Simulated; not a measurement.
# A ladder of settings on twisted Zr2CO2 MXene/1T-TaS2 bilayer, 21.79° (56 atoms), part 3 of 3

Aim: see how far forces and energy of twisted Zr2CO2 MXene/1T-TaS2 bilayer, 21.79° (56 atoms) move when the settings change, and what each change costs. A setting counts as converged where the r.m.s. difference of forces stays under 1 % of the r.m.s. force.

Kohn-Sham DFT, PBE+D4, PAW (set soft_2), plane waves.

The cell: 7 C, 14 Zr, 14 O, 7 Ta and 14 S. No spin–orbit coupling is included.

So far. Step 8 (Cutoff 500 eV): Forces differ from the reference by 0.47 meV/Å r.m.s., 0.17 % of their size, well within a tolerance of 1 %; the energy by -1.9 meV/atom. Step 9 (Isolated slab (cell lengthened by the program)): Forces differ from the reference by 1.2 meV/Å r.m.s., 0.41 % of their size; the energy by +0.40 meV/atom. It took 4.3 min and 20 cycles; the reference's time can't be set against it, since the two runs asked for unlike analyses.

## (10) Cutoff 200 eV

A lower cutoff means fewer plane waves; the question is what that does to the forces. It goes from 420 to 200 eV.

input.yaml reads:

```yaml
crystal:
  lattice:
    - [8.8236, 0.0, 0.0]
    - [-4.4118, 7.64146, 0.0]
    - [0.0, 0.0, 22.57]
  atoms:
    [... the 56 atom lines of step 2 ...]
kpoints:
  mp_grid: { grid: [2, 2, 1] }
hamiltonian:
  xc: pbe
  dispersion: d4
scf:
  occupations: { method: fermi_dirac, width: 0.025 }
output:
  forces: true
  populations: intrinsic
  dos:
    method: { smearing: { sigma: 0.15 } }
    de: 0.1
    projected:
      site_lists:
        C: [C]
        O: [O]
        S: [S]
        Ta: [Ta]
        Zr: [Zr]
        layer_1: [0, 1, 2, 3, 4, 5, 6, 7, 8, 9, 10, 11, 12, 13, 14, 15, 16, 17, 18, 19, 20, 21, 22, 23, 24, 25, 26, 27, 28, 29, 30, 31, 32, 33, 34]
        layer_2: [35, 36, 37, 38, 39, 40, 41, 42, 43, 44, 45, 46, 47, 48, 49, 50, 51, 52, 53, 54, 55]
  eigenvalues: true
basis:
  ecutwfc: "200 eV"
```

Run with:

```console
dft run input.yaml --threads 4 --pin off --max-ram 8192MiB --backend cpu --events-out ev --progress --plain --runs-dir out
```

Numbers of over 12 decimals in the logs are rounded to 6 here.

The log of the run:

```text
Warning: basis.ecutwfc = 200 eV is below the records' recommended 420 eV, and the density's cutoff is lower with it unless basis.ecutrho_ratio is high enough to keep the records' density cutoff: compare with a run at a higher cutoff
[...]
Crystal: 56 atoms, lattice volume = 1521.786 Å³
Basis set: ecut = 200 eV, 9755 PW (Γ), exchange–correlation on 90×90×216 points (8 copies of the dense FFT grid, shifted against one another)
Bands: 284, of which v1, the nominal top of the filled ones, is band 228 counted from 1 (227 counted from 0)
Symmetry: 1 space group operations
[...]
k-points: 4
[...]
SCF iter   1: F=—  HF=-150387.644598 eV  |F-HF|=—  |Δ(HF+E_count)|=         —  Δρ=6.73e-2  dr2=4.10e1  ethr=1.77e-3  ⟨swp⟩=7.5  Hψ=4764  notcnv=0  defer=69
[...]
SCF iter  22: F=-150378.303095 eV  HF=-150378.303095 eV  |F-HF|=2.59e-8  |Δ(HF+E_count)|=   4.50e-8  Δρ=1.56e-6  dr2=9.62e-8  ethr=2.20e-11  ⟨swp⟩=16.2  Hψ=5755  notcnv=0
SCF 1 converged in 22 iterations: F = -150378.303095 eV  dr2 = 9.62e-8
[...]
SCF converged after 22 iterations
Free energy (F): -150378.303095 eV
[...]
Internal energy: -150378.214303 eV  (E = F + TS)
E sigma→0 (E₀):  -150378.258699 eV
Entropy (-TS):   -0.088792 eV (-1.586 meV/atom)
Fermi energy:    4.497482 eV
[...]
--- Forces (eV/Å), atoms counted from 1 ---
  atom   1  C     -0.12486876    -0.10184156     0.13722391
  atom   2  Zr    -0.34217725    -0.09335590     0.51169668
  atom   3  Zr     0.03262447     0.46042322    -0.80579028
  atom   4  O     -0.05356911     0.16709896    -0.49158233
  atom   5  O      0.11953517    -0.12863095     0.69581750
  atom   6  C      0.15961754     0.10009201     0.06678360
  atom   7  Zr    -0.04704673    -0.10312986     0.62303359
  atom   8  Zr     0.20909127    -0.25197930    -0.68587476
  atom   9  O     -0.08015661    -0.19281080    -0.60103742
  atom  10  O     -0.18717075    -0.45853081     0.49948673
  atom  11  C     -0.37860083    -0.15961409     0.10245080
  atom  12  Zr     0.43441584    -0.22493820     0.39831911
  atom  13  Zr    -0.00334295     0.80962933    -0.34996087
  atom  14  O      0.02317607     0.25525447    -0.81054400
[...]
atom  55  S     -0.10265271    -0.01100979     0.10271919
  atom  56  S     -0.12294583    -0.02839688    -0.09537330
  max |Σ_I F_I| component: 3.59e-4 eV/Å
--- Band table (eV) ---
[...]
--- intrinsic populations: 56 sites ---
  site symbol       q [e]
     0      C      4.9208
     1     Zr     10.8564
     2     Zr     10.8424
[...]
55      S      6.2533
  spilling = 0.000000 (of n_electrons = 455.000000)
```

It took 42 s on 4 threads of Arm Neoverse V2, shared host; peak memory 3 GiB; 2.7 min of CPU time.

The program notes that the cutoff lies under the one recommended for these potentials.

Forces differ from the reference by 106 meV/Å r.m.s., 37 % of their size, far over a tolerance of 1 %; the energy by +2254 meV/atom. The setting is coarser than the default on purpose.

## (11) All settings compared

Differences are against the plane-wave reference (Kohn-Sham DFT, PBE+D4, PAW (set soft_2), plane waves), whose r.m.s. force component is 0.283 eV/Å. Energies are set beside the reference only for runs with its functional, potentials and electron count. Times are for 4 threads of Arm Neoverse V2, shared host. The reference's time includes ELF and grids, which some other runs skip.

```
                                           run  Δ force, r.m.s. (meV/Å)  share of r.m.s. force (%)  Δ energy (meV/atom)  cycles     time  host memory (GiB)
                                     reference                        -                          -                    -      20  1.9 min                6.3
                            functional RPBE+D4                     22.4                       7.93                    -      20  1.7 min                6.3
                                dispersion off                     33.4                       11.8                    -      20     98 s                6.3
                functional LDA (no dispersion)                      202                       71.3                    -      21     97 s                6.2
                          functional PBEsol+D4                      102                       36.1                    -      21     96 s                6.3
                                  k-mesh 3×3×1                     37.3                       13.2                -6.59      14  2.9 min                6.1
                                 cutoff 500 eV                    0.473                      0.167                -1.87      20  2.2 min                6.2
isolated slab (cell lengthened by the program)                     1.17                      0.412                0.400      20  4.3 min                6.1
                                 cutoff 200 eV                      106                       37.4                 2254      22     42 s                3.0
```

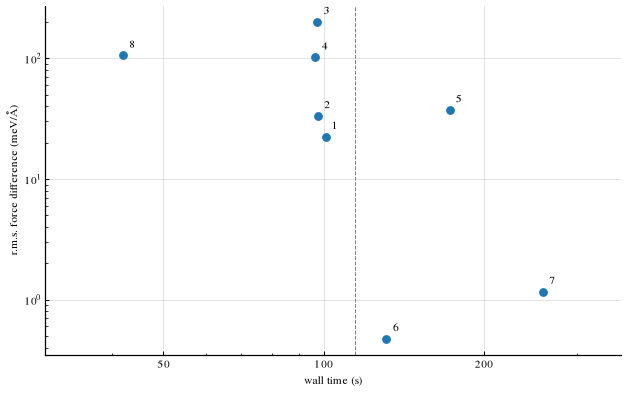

Force difference from the reference against wall time; the dashed line marks the reference's time. Points: 1 functional RPBE+D4; 2 dispersion off; 3 functional LDA (no dispersion); 4 functional PBEsol+D4; 5 k-mesh 3×3×1; 6 cutoff 500 eV; 7 isolated slab (cell lengthened by the program); 8 cutoff 200 eV.

## (12) What the reference run shows

The comparisons rest on this run, so its electronic structure is set out here.

Length of the force by element:

```csv
element,coordination,atoms,mean length of the force (eV/Å),spread,least,most
C,all,7,0.304,0.111,0.127,0.459
O,all,14,0.439,0.107,0.237,0.591
S,all,14,0.248,0.0927,0.102,0.450
Ta,all,7,0.234,0.0604,0.127,0.316
Zr,all,14,0.768,0.120,0.533,0.927
```

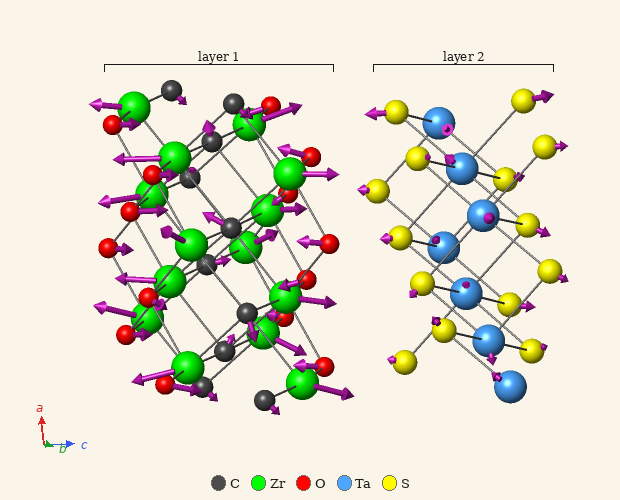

Forces as arrows; the longest in the cell is 0.927 eV/Å. Some periodic images of atoms are drawn too.

Intrinsic-atomic-orbital charges by element:

| element | coordination | atoms | mean charge (e) | spread | least | most |
| --- | --- | --- | --- | --- | --- | --- |
| C | all | 7 | -0.957 | 0.0026 | -0.960 | -0.952 |
| O | all | 14 | -0.681 | 0.0045 | -0.690 | -0.673 |
| S | all | 14 | -0.257 | 0.0103 | -0.269 | -0.239 |
| Ta | all | 7 | 0.523 | 0.0088 | 0.508 | 0.537 |
| Zr | all | 14 | 1.16 | 0.0092 | 1.14 | 1.17 |

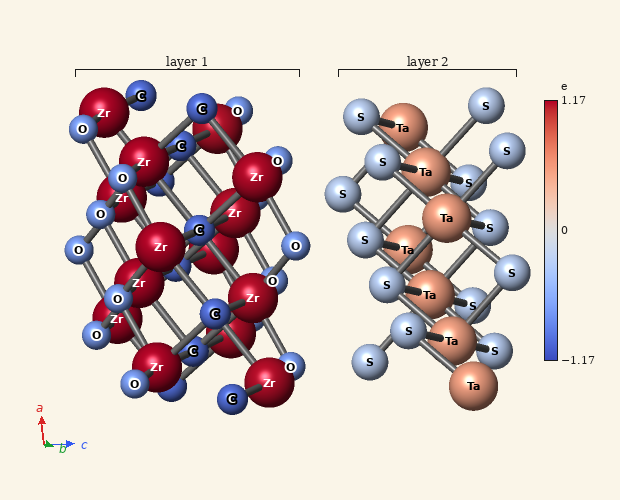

Atoms coloured by intrinsic-atomic-orbital charge. Some periodic images of atoms are drawn too.

By region:

```
 region  atoms  mean length of the force (eV/Å)  net charge (e)
layer 1     35                            0.544           -0.06
layer 2     21                            0.243            0.06
```

Density of states as counts of states in windows of 1 eV (from the Fermi level), total and the larger projections:

```csv
from (eV),to (eV),total,layer 1,Zr d,O p,S p,Ta d,C p
-10,-9,10.3,10.2,2.6,0.1,0.0,0.0,0.0
-9,-8,0.0,0.0,0.0,0.0,0.0,0.0,0.0
-8,-7,0.1,0.0,0.0,0.0,0.0,0.0,0.0
-7,-6,6.5,1.4,0.4,0.6,3.0,1.3,0.2
-6,-5,48.1,29.3,7.8,17.8,12.1,4.6,1.9
-5,-4,63.5,46.4,9.1,33.0,11.2,4.5,2.3
-4,-3,32.6,9.4,1.6,5.6,15.2,6.5,1.8
-3,-2,36.3,20.7,5.8,5.3,12.7,2.0,8.6
-2,-1,22.4,16.8,3.6,4.4,3.9,1.3,8.2
-1,0,7.1,1.0,0.1,0.3,2.5,3.2,0.6
0,1,19.0,7.6,5.7,1.5,3.5,7.3,0.3
1,2,22.2,10.0,7.9,1.4,3.1,8.3,0.6
2,3,35.1,24.1,20.3,1.5,1.1,8.9,1.6
```

The curve was stored every 0.10 eV, coarse against its broadening of 0.08 eV, so these counts are rough.

Between -26 and -10 eV lie 60 more states.

The stored curve holds about 287 of the 455 electrons; the rest, give or take the few that broadening carries across the Fermi level, lie in deeper levels below its range.

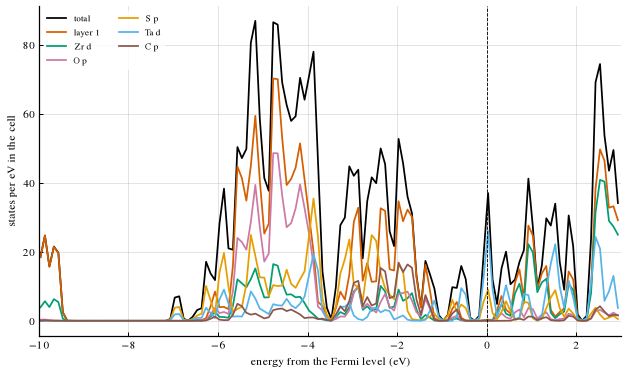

Total and projected density of states, with the broadening of the input.

The levels nearest the highest filled one (over half full), pooled over k-points and spins:

```csv
level less the highest filled one (eV),occupation
-0.498,2
-0.485,2
-0.482,2
-0.0213,1.69
-0.0091,1.54
0,1.40
0.0262,0.902
0.0264,0.899
0.0314,0.801
0.036,0.715
0.0473,0.523
0.0516,0.459
```

Planar average of the electrostatic potential energy along the normal, with the Fermi level as zero, after a running mean with a triangular window 4 Å wide at its base:

```csv
height (Å),potential energy (eV)
0.0,4.99
0.8,4.99
1.8,4.98
2.7,4.97
3.5,4.84
4.5,2.98
5.4,-1.81
6.3,-8.49
7.2,-10.54
8.0,-9.82
9.0,-10.23
9.9,-10.07
10.7,-5.81
11.7,-0.39
12.6,-0.62
13.4,-4.97
14.4,-9.61
15.2,-10.72
16.1,-8.04
17.1,-2.45
17.9,1.92
18.9,4.53
19.7,4.97
20.6,5.00
21.6,5.00
22.4,4.99
```

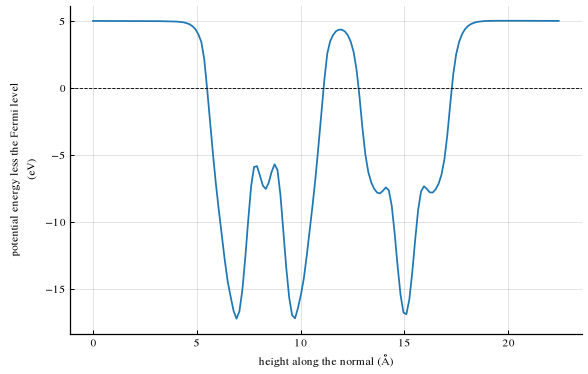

Planar average of the electrostatic potential energy; the dashed line is the Fermi level.

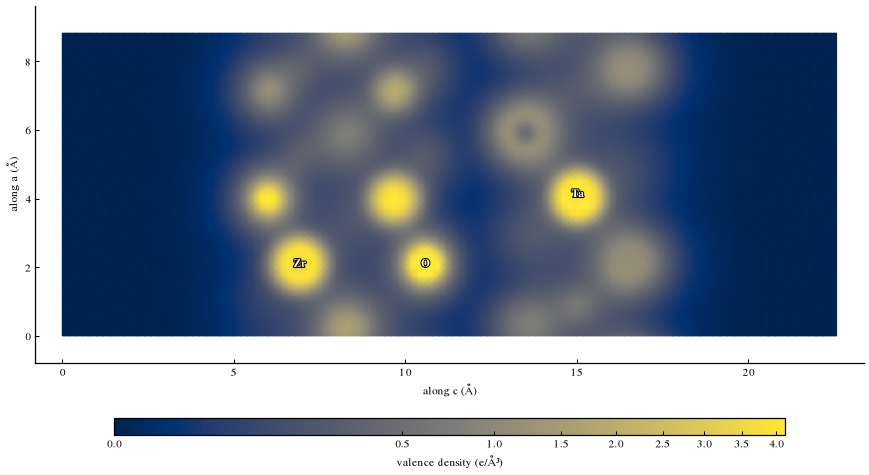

Valence density in the ca plane at fractional y = 0.046, with atoms of Zr and O and Ta within 0.2 Å of it. It is the smooth field of the valence electrons, not physical close to the nuclei. The colour scale is stretched toward low values.

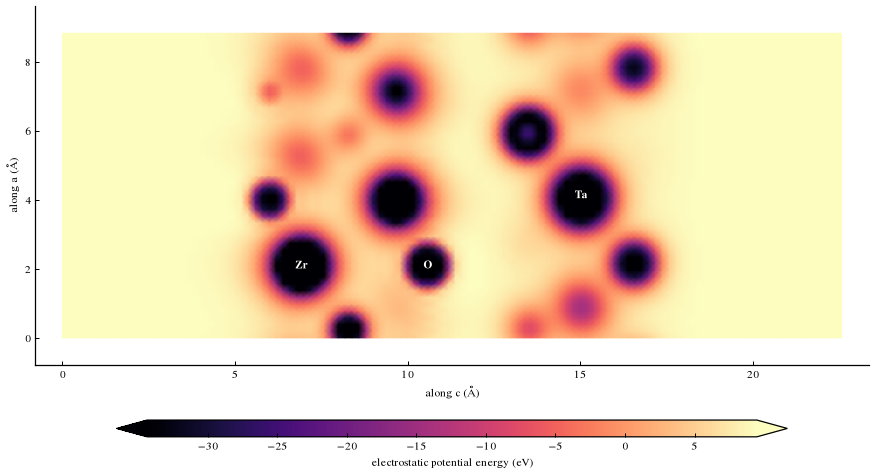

Electrostatic potential energy in the ca plane at fractional y = 0.046, with atoms of Zr and O and Ta within 0.2 Å of it. With pseudopotentials it is smooth inside the atoms' cores, unlike the true potential.

Mean intrinsic-atomic-orbital charges: C -0.96, O -0.68, S -0.26, Ta +0.52, Zr +1.16 e. Within 0.4 eV of the Fermi level the largest share is Ta d (63 % of the projected weight). The potential stands 5.00 eV above the Fermi level over the upper face and 4.98 eV under the lower one, a reading of the work function, with no dipole correction.

## (13) Local order

These statistics describe the geometry on which the runs were made.

Normalised to the volume that the atoms fill. Pair distribution functions g(r), in bins of 0.2 Å:

```csv
r (Å),total,O-O,O-S,O-Zr,O-C,O-Ta,S-S
2.00,0.05,0.00,0.00,0.40,0.00,0.00,0.00
2.20,1.94,0.00,0.00,15.50,0.00,0.00,0.00
2.40,3.12,0.00,0.00,0.00,0.00,0.00,0.00
2.60,0.00,0.00,0.00,0.00,0.00,0.00,0.00
2.80,0.00,0.00,0.00,0.00,0.00,0.00,0.00
3.00,1.07,0.00,0.57,0.00,16.10,0.00,0.00
3.20,0.10,0.00,0.66,0.00,0.00,0.00,0.00
3.40,3.66,13.05,0.14,0.00,0.00,0.00,13.05
3.60,0.62,0.00,0.39,1.79,0.00,0.00,5.50
3.80,0.10,0.00,0.73,0.00,0.00,0.00,0.00
4.00,1.06,0.00,0.22,4.61,0.00,0.00,0.00
4.20,0.74,0.00,0.28,0.00,0.00,0.00,0.00
4.40,0.48,0.00,0.36,0.00,6.05,0.17,0.00
4.60,0.24,0.00,0.58,0.00,1.18,0.65,0.00
4.80,0.32,0.00,0.15,0.00,0.00,0.76,0.00
5.00,1.20,2.92,0.21,5.90,0.00,0.55,2.98
5.20,1.52,0.00,0.38,5.42,0.00,0.75,0.00
5.40,0.79,0.00,0.42,0.00,0.00,0.59,0.00
5.60,0.76,0.00,0.33,0.00,9.27,0.33,0.00
5.80,1.50,4.34,0.10,0.00,0.00,0.51,4.34
6.00,0.58,2.01,0.43,0.00,0.00,0.68,4.11
6.20,0.18,0.00,0.58,0.00,0.00,0.54,0.00
6.40,0.21,0.00,0.63,0.00,0.00,0.34,0.00
6.60,1.00,3.25,0.43,0.00,0.00,0.55,3.25
6.80,0.78,3.07,0.30,3.10,0.00,0.67,0.00
7.00,1.07,0.00,0.42,2.95,0.00,0.35,0.00
7.20,0.61,0.00,0.50,0.00,1.24,0.33,0.00
7.40,0.69,0.00,0.54,0.00,4.18,0.38,0.00
```

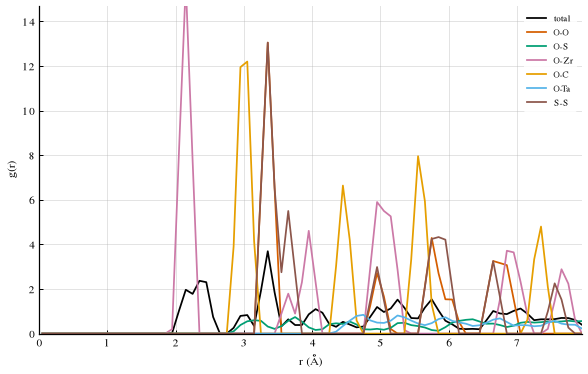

Pair distribution functions, lightly smoothed, with peaks cut at 14.

Bonds by pair of elements; cutoffs follow the first minimum of g(r), held within bounds set by covalent radii, and pairs that aren't listed don't count as bonded:

```
pair A-B  cutoff (Å)  bonds  mean length (Å)  spread (Å)  shortest (Å)  B about A  A about B
    O-Zr        2.82     42             2.14       0.013          2.09          3          3
    S-Ta        3.22     42             2.46       0.012          2.44          3          6
    Zr-C        2.81     42             2.36       0.014          2.34          3          6
```

How many atoms have how many bonded neighbours:

| element | mean | 3 | 6 |
| --- | --- | --- | --- |
| C | 6 | 0 | 7 |
| O | 3 | 14 | 0 |
| S | 3 | 14 | 0 |
| Ta | 6 | 0 | 7 |
| Zr | 6 | 0 | 14 |

Bond angles, per cent of each kind in bins of 5°:

```csv
angle (°),C-Zr-O,Zr-C-Zr,S-Ta-S,Zr-O-Zr,C-Zr-C
80–85,66.7,0.0,6.7,0.0,0.0
85–90,0.0,37.1,33.3,0.0,76.2
90–95,0.0,42.9,31.4,0.0,23.8
95–100,0.0,0.0,8.6,0.0,0.0
100–105,0.0,0.0,0.0,100.0,0.0
105–110,0.0,0.0,0.0,0.0,0.0
110–115,0.0,0.0,0.0,0.0,0.0
115–120,0.0,0.0,0.0,0.0,0.0
120–125,0.0,0.0,0.0,0.0,0.0
125–130,0.0,0.0,0.0,0.0,0.0
130–135,0.0,0.0,0.0,0.0,0.0
135–140,0.0,0.0,0.0,0.0,0.0
140–145,0.0,0.0,0.0,0.0,0.0
145–150,0.0,0.0,0.0,0.0,0.0
150–155,0.0,0.0,0.0,0.0,0.0
155–160,0.0,0.0,0.0,0.0,0.0
160–165,0.0,0.0,0.0,0.0,0.0
165–170,9.5,0.0,0.0,0.0,0.0
170–175,23.8,0.0,0.0,0.0,0.0
175–180,0.0,20.0,20.0,0.0,0.0
```

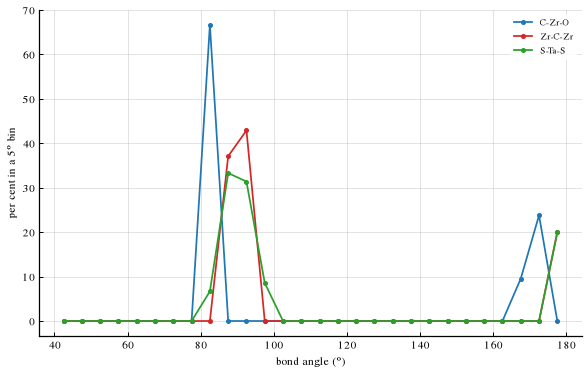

Distributions of the most common bond angles.

Bond angles (no mean is given where the spread exceeds 20°):

```csv
angle,count,mean (°),spread (°)
C-Zr-O,126,-,-
Zr-C-Zr,105,-,-
S-Ta-S,105,-,-
Zr-O-Zr,42,102,0.5
C-Zr-C,42,89.7,0.5
```

First main peaks of g(r), for some of the pairs, lie near 3.33 Å (O-O), 2.13 Å (O-Zr), 3.00 Å (O-C) and 3.33 Å (S-S). By these cutoffs all C atoms have 6, all O atoms have 3, all S atoms have 3 and all Ta atoms have 6 bonded neighbours.

A closer look about Zr23, which bears the longest force: 8 atoms, nearest first, numbered in the order of the input, with positions taken from that point.

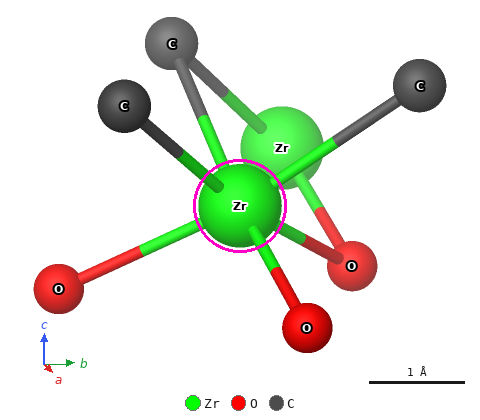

The atoms of the table, within 3.3 Å (arrows a, b, c point along x, y, z); some may hide others; the central atom is ringed.

| atom | x | y | z | distance (Å) | bonds | intrinsic-atomic-orbital charge (e) | Fx | Fy | Fz (eV/Å) |
| --- | --- | --- | --- | --- | --- | --- | --- | --- | --- |
| Zr23 | 0.00 | 0.00 | 0.00 | 0.00 | 6 | 1.16 | 0.13 | -0.28 | -0.88 |
| O25 | -1.26 | 1.45 | -0.94 | 2.13 | 3 | -0.68 | 0.04 | -0.08 | 0.37 |
| O20 | -0.63 | -1.82 | -0.95 | 2.15 | 3 | -0.69 | 0.02 | 0.02 | 0.58 |
| O35 | 1.90 | 0.36 | -0.96 | 2.16 | 3 | -0.68 | -0.08 | -0.09 | 0.58 |
| C1 | 0.65 | 1.80 | 1.35 | 2.34 | 6 | -0.96 | -0.15 | -0.05 | 0.17 |
| C31 | 1.25 | -1.48 | 1.36 | 2.37 | 6 | -0.96 | 0.16 | 0.31 | -0.10 |
| C21 | -1.90 | -0.37 | 1.39 | 2.39 | 6 | -0.96 | 0.24 | 0.02 | -0.39 |
| Zr13 | -3.14 | 1.06 | -0.02 | 3.32 | 6 | 1.16 | -0.02 | 0.54 | -0.54 |

The column of bonds counts only the pairs O-Zr within 2.82 Å, S-Ta within 3.22 Å, Zr-C within 2.81 Å; other neighbours, such as metal atoms beside each other in a compound, aren't counted, and periodic images can show an atom twice.

## (14) Summary of results

```yaml
free_energy_per_atom: -2687.5811 eV/atom
r_m_s_force_component: 0.283 eV/Å
potential_in_mid_vacuum_over_the_fermi_level: 4.993 eV
wall_time_of_the_9_dft_runs: 19 min
```

What this shows: Tightening the reference moves its forces by 0.17 % with a cutoff of 500 eV, 13 % with the k-mesh 3×3×1 and 0.41 % with cutting off the images along the normal, so it isn't converged in k-sampling. Of the other numerical variants, cutoff 200 eV (37 %) lies over 1 %. Among the changes of functional, dispersion, potentials or spin set against this reference, functional LDA (no dispersion) moves the forces most, by 202 meV/Å r.m.s. (71 %).

In the run with isolated slab (cell lengthened by the program): the potential stands 5.02 eV above the Fermi level over the upper face and 4.95 eV under the lower one, a reading of the work function. In the reference run: 14 levels are partly filled, by over 2 % (on the run's k-points): no clear gap opens at this level. Levels of broken or missing bonds inside a gap of the host would look the same. The potential stands 5.00 eV above the Fermi level over the upper face and 4.98 eV under the lower one, a reading of the work function, with no dipole correction. By these cutoffs all C atoms have 6, all O atoms have 3, all S atoms have 3 and all Ta atoms have 6 bonded neighbours.

**Limits.** The geometry was built by rule, was displaced at random and isn't relaxed at this level: its force components are 0.28 eV/Å r.m.s.

[Logs are printed without paths, hosts, clocks, repeated set-up lines and the standing remarks that a program may print on its own settings, such as how far it seeks lower states.]

[Hosts, paths, dates, database ids (printed as entryN), source tags and the programs' standing remarks are cut or masked in the printed files.]
